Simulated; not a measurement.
```sh
dft run in.yaml --threads 2 --pin off --events-out ev --progress --plain --max-ram 4352MiB
```

```yaml
crystal:
  periodic: [false, false, false]
  atoms:
    - {symbol: O, position_ang: [0.282003, 0.345158, 1.372975]}
    - {symbol: B, position_ang: [0.049064, 0.016409, 0.190595]}
    - {symbol: Cl, position_ang: [-1.570755, -0.651519, -0.459920]}
    - {symbol: Cl, position_ang: [1.260870, 0.109147, -1.229274]}
basis:
  gaussian: {orbitals: "def2-TZVPPD.json"}
total_charge: -1
hamiltonian: {xc: r2scan, dispersion: d4}
```

Work out the structure from the coordinates.

It has 4 atoms: 1 boron, 2 chlorine and 1 oxygen (BCl2O(-)). This geometry has C2v symmetry. All atoms lie on one plane. Coordination: 1 B trigonal planar.

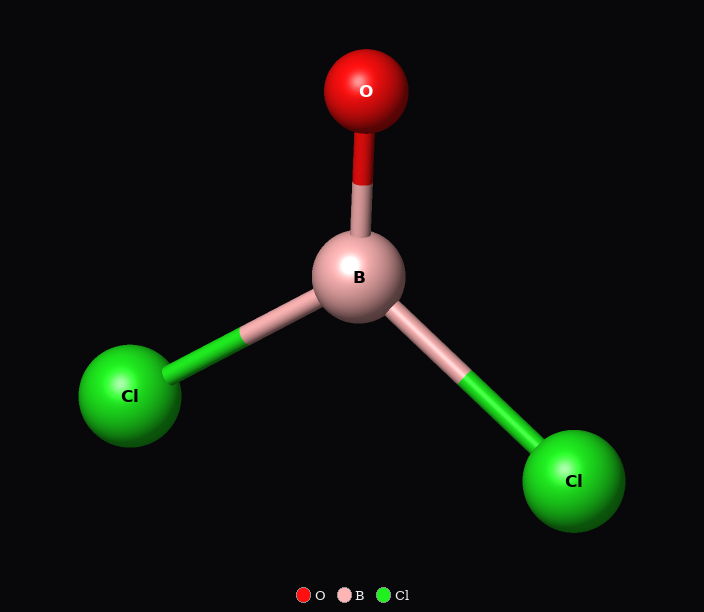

The r2SCAN-D4/def2-TZVPPD run behind this (4 atoms in its input) took 4.3 s of wall time on 2 threads of Arm Neoverse V2. The host was shared with other jobs. The program was a development build.
